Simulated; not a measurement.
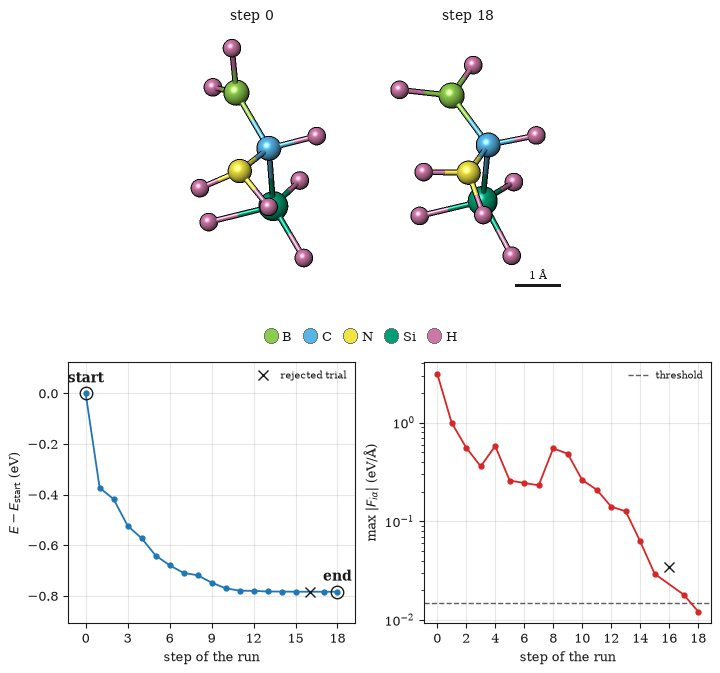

First and last geometry of a relaxation of CH8BNSi, with the history of the run. A ball-and-stick model, seen from a free direction.

The run was meant to prepare an end point of a later path (torsion) calculation, from a guessed geometry; whether the relaxed structure still is that end point isn't judged here.

Theory: RKS B3LYP/def2-SVP.

Input
```yaml
crystal:
  periodic: [false, false, false]
  atoms:
    - { symbol: B, position_ang: [-0.9641, 1.2831, -0.2032] }
    - { symbol: C, position_ang: [0.1285, 0.3947, 0.3881] }
    - { symbol: "N", position_ang: [-0.4224, -0.354, 1.5141] }
    - { symbol: Si, position_ang: [0.8873, -0.7437, -0.9386] }
    - { symbol: H, position_ang: [-1.3618, 1.2154, -1.3568] }
    - { symbol: H, position_ang: [-1.5257, 2.1574, 0.4696] }
    - { symbol: H, position_ang: [0.9852, 1.0569, 0.738] }
    - { symbol: H, position_ang: [0.4399, -0.8597, 1.9653] }
    - { symbol: H, position_ang: [-1.0772, -1.0494, 1.2343] }
    - { symbol: H, position_ang: [1.3552, 0.0417, -2.0248] }
    - { symbol: H, position_ang: [-0.2724, -1.6261, -1.4095] }
    - { symbol: H, position_ang: [1.9046, -1.5715, -0.3424] }
basis:
  gaussian: { orbitals: def2-SVP }
hamiltonian:
  xc: b3lyp
relax:
  f_tol: 0.015
  max_steps: 40
```

Run as
```bash
dft run input.yaml --threads 2 --pin off --max-ram 3072MiB --backend cpu --events-out ev --progress --plain --runs-dir out
```

What do the curves and the structures tell?

Answer. It converged. H6 moves most after the best rigid fit: 1.52 Å. By element the largest moves are H 1.52 Å, N 0.32 Å, Si 0.19 Å, C 0.15 Å, B 0.09 Å. Some distances before and after: N3–H8 1.097 → 1.019 Å, Si4–H10 1.420 → 1.492 Å, C2–Si4 1.906 → 1.970 Å, Si4–H12 1.441 → 1.494 Å. Bond angles that change, for instance: B1–C2–Si4 111.3° → 96.5°, B1–C2–N3 109.1° → 120.3°, C2–N3–H8 104.9° → 114.3°. Among other motions, groups turn about B1–C2 by about 85°, C2–N3 by about 25°. After 17 accepted moves (18 points after the start) the energy has fallen by 0.783 eV. The largest force component goes from 3.1 to 0.012 eV/Å. The line search rejected the trial step at point 16 of the run, counted from 0.

```json
{"step": "0", "E − E(0), eV": "0.0000", "largest force component, eV/Å": "3.1375", "note": ""}
{"step": "1", "E − E(0), eV": "-0.3726", "largest force component, eV/Å": "0.9944", "note": ""}
{"step": "2", "E − E(0), eV": "-0.4174", "largest force component, eV/Å": "0.5584", "note": ""}
{"step": "3", "E − E(0), eV": "-0.5224", "largest force component, eV/Å": "0.3609", "note": ""}
{"step": "4", "E − E(0), eV": "-0.5718", "largest force component, eV/Å": "0.5789", "note": ""}
{"step": "5", "E − E(0), eV": "-0.6400", "largest force component, eV/Å": "0.2589", "note": ""}
{"step": "6", "E − E(0), eV": "-0.6783", "largest force component, eV/Å": "0.2444", "note": ""}
{"step": "7", "E − E(0), eV": "-0.7087", "largest force component, eV/Å": "0.2316", "note": ""}
{"step": "8", "E − E(0), eV": "-0.7178", "largest force component, eV/Å": "0.5479", "note": ""}
{"step": "9", "E − E(0), eV": "-0.7468", "largest force component, eV/Å": "0.4841", "note": ""}
{"step": "10", "E − E(0), eV": "-0.7694", "largest force component, eV/Å": "0.2621", "note": ""}
{"step": "11", "E − E(0), eV": "-0.7787", "largest force component, eV/Å": "0.2092", "note": ""}
{"step": "12", "E − E(0), eV": "-0.7796", "largest force component, eV/Å": "0.1408", "note": ""}
{"step": "13", "E − E(0), eV": "-0.7819", "largest force component, eV/Å": "0.1265", "note": ""}
{"step": "14", "E − E(0), eV": "-0.7824", "largest force component, eV/Å": "0.0626", "note": ""}
{"step": "15", "E − E(0), eV": "-0.7829", "largest force component, eV/Å": "0.0293", "note": ""}
{"step": "16", "E − E(0), eV": "-0.7828", "largest force component, eV/Å": "0.0347", "note": "rejected"}
{"step": "17", "E − E(0), eV": "-0.7830", "largest force component, eV/Å": "0.0181", "note": ""}
{"step": "18", "E − E(0), eV": "-0.7830", "largest force component, eV/Å": "0.0122", "note": ""}
```

Run time: the B3LYP/def2-SVP relaxation behind this (12 atoms in its input) needed 51 s of wall time on 2 threads of Arm Neoverse V1, with a peak memory of 0.2 GiB. The host was shared, and the program was a development build.
